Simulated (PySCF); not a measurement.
```yaml
atoms:
  - { symbol: N, position_ang: [2.4104, -0.1387, 1.3701] }
  - { symbol: C, position_ang: [1.9354, -1.1690, 0.8421] }
  - { symbol: C, position_ang: [0.5846, -1.3279, 0.1891] }
  - { symbol: N, position_ang: [-0.2493, -0.1699, 0.3965] }
  - { symbol: Si, position_ang: [-1.3291, 0.4752, -0.7633] }
  - { symbol: N, position_ang: [-1.6884, 2.0573, -0.2193] }
  - { symbol: F, position_ang: [-0.4988, 0.3774, -2.1502] }
  - { symbol: H, position_ang: [1.7883, 0.6704, 1.3200] }
  - { symbol: H, position_ang: [2.5544, -2.0620, 0.8476] }
  - { symbol: H, position_ang: [0.7420, -1.4566, -0.8851] }
  - { symbol: H, position_ang: [0.1179, -2.2509, 0.5660] }
  - { symbol: H, position_ang: [-0.4677, -0.0296, 1.3710] }
  - { symbol: H, position_ang: [-2.5724, -0.2177, -1.0566] }
  - { symbol: H, position_ang: [-2.3885, 2.5886, -0.7063] }
  - { symbol: H, position_ang: [-0.9432, 2.6613, 0.0868] }
```

Geometry: GFN2-xTB.

Theory: PySCF, PBE0/pcSseg-1, SCF density, gas phase, non-relativistic.

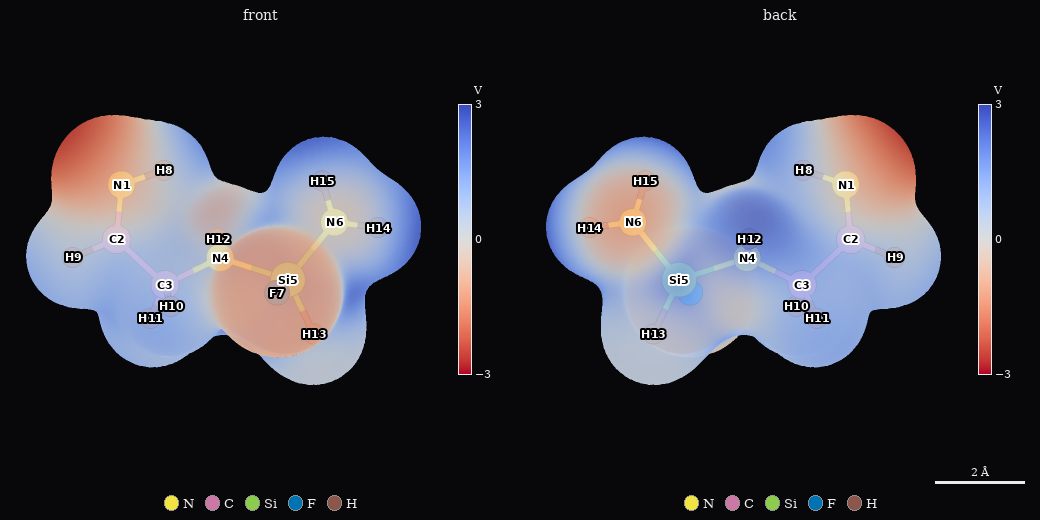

C$_{2}$H$_{8}$FN$_{3}$Si. The molecular electrostatic potential painted on the density surface at 0.004 e/bohr³, seen from the front and from behind; red is negative and blue positive.

Where is the surface potential most negative and most positive?

The most negative region (about −2.4 V) lies over N1, the most positive (about +2.4 V) over H12, H14 and H15. N1 is a likely acceptor of a hydrogen bond.

How polar is the molecule by this calculation?

Its dipole moment is 2.65 D.

The PBE0/pcSseg-1 NMR shielding run behind this (15 atoms in its input) took 51 s on one thread of Arm Neoverse N1, with a peak memory of 0.73 GiB. The host was shared, so the time is rough.
